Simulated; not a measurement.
# Layer-resolved density of states of Mg/Al(111)

The density of states of Mg/Al(111), projected onto the atoms of each layer (r²SCAN, 6 × 6 k-points in the plane). Symbols along the top name the layers, the dashed line is the Fermi level. The brightest or darkest 1 % of values share one colour.

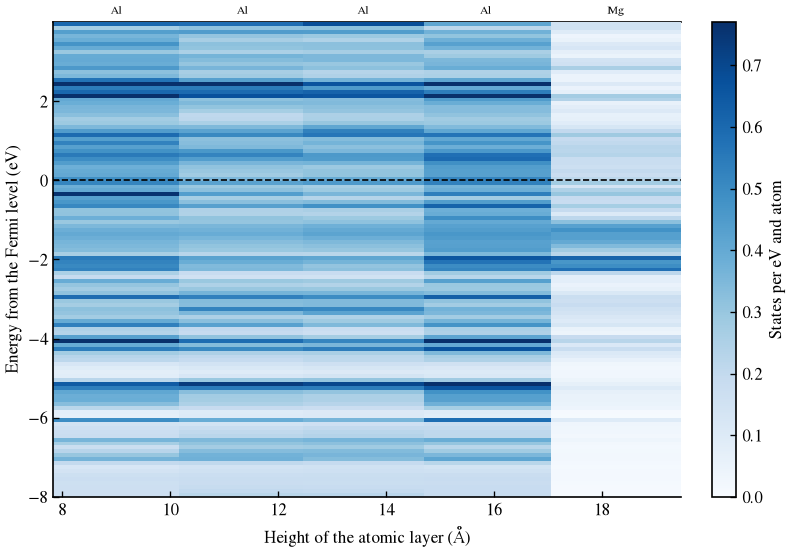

The filled Mg states in this window gather around −1.9 eV: 48 % of them lie within 0.75 eV of it. Within 1 eV of the Fermi level the Al layers at 9.0 and 15.8 Å have the most states, 0.46 per eV and atom, and the Mg layer at 18.3 Å the fewest, 0.21. There is one Mg atom to 14.2 Å² of surface. Mg sits on the upper face alone, at bridge sites; whether it would rather sit elsewhere isn't told here. The lower face is bare.

Unless a measurement is named, the values are calculated.

The run (relaxation of atoms and DOS, r2SCAN, MgAl8, 18 atoms, k-mesh 6×6×1, cutoff 500 eV) took 4.4 min on 4 threads of Arm Neoverse N1, shared host.
